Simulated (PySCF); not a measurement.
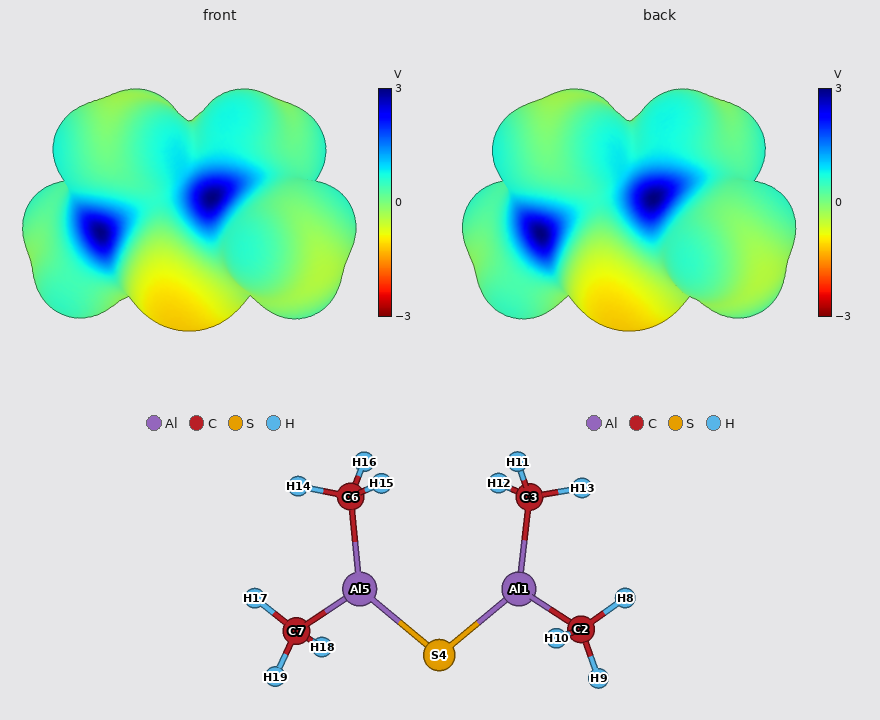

C$_{4}$H$_{12}$Al$_{2}$S. The electrostatic potential painted on the density surface at 0.002 e/bohr³, seen from the front and from behind; red is negative and blue positive. The bare structure is drawn below in the same view.

Geometry: PBE0-D3(BJ)/def2-SVP.

The calculation used PySCF 2.14.0, PBE0/pcSseg-1 Al:pcSseg-2, SCF density, gas phase, non-relativistic.

```yaml
atoms:
  - { symbol: Al, position_ang: [-1.0415, -1.4649, 0.1197] }
  - { symbol: C, position_ang: [-2.3448, -2.7996, -0.4573] }
  - { symbol: C, position_ang: [-1.1112, -0.6701, 1.9061] }
  - { symbol: S, position_ang: [0.5268, -0.9826, -1.3462] }
  - { symbol: Al, position_ang: [1.3029, 0.9881, -0.7662] }
  - { symbol: C, position_ang: [0.2805, 2.2457, 0.3302] }
  - { symbol: C, position_ang: [3.0635, 1.4175, -1.4937] }
  - { symbol: H, position_ang: [-2.9913, -3.1497, 0.3629] }
  - { symbol: H, position_ang: [-1.8479, -3.6773, -0.9021] }
  - { symbol: H, position_ang: [-2.9992, -2.3829, -1.2424] }
  - { symbol: H, position_ang: [-1.9735, 0.0141, 1.9942] }
  - { symbol: H, position_ang: [-0.2140, -0.1042, 2.1972] }
  - { symbol: H, position_ang: [-1.2716, -1.4652, 2.6548] }
  - { symbol: H, position_ang: [0.3380, 3.2554, -0.1118] }
  - { symbol: H, position_ang: [-0.7819, 1.9873, 0.4523] }
  - { symbol: H, position_ang: [0.7165, 2.3252, 1.3416] }
  - { symbol: H, position_ang: [3.3979, 2.4394, -1.2553] }
  - { symbol: H, position_ang: [3.8201, 0.7133, -1.1083] }
  - { symbol: H, position_ang: [3.0679, 1.3039, -2.5910] }
```

**Which sites attract a positive test charge, and which a negative one?**

A positive charge is drawn to the negative regions and a negative charge to the positive ones. The most negative region (about −1.1 V, or −25 kcal/mol for a unit charge) lies over S4, the most positive (about +2.9 V, or +67 kcal/mol for a unit charge) over Al1 and Al5.

**How polar is the molecule by this calculation?**

Its dipole moment is 1.82 D.

The PBE0/pcSseg-1 Al:pcSseg-2 NMR shielding run behind this (19 atoms in its input) took 53 s of wall time on one thread of Arm Neoverse V1, with a peak memory of 1.2 GiB. The host was shared with other jobs, which can slow a run.
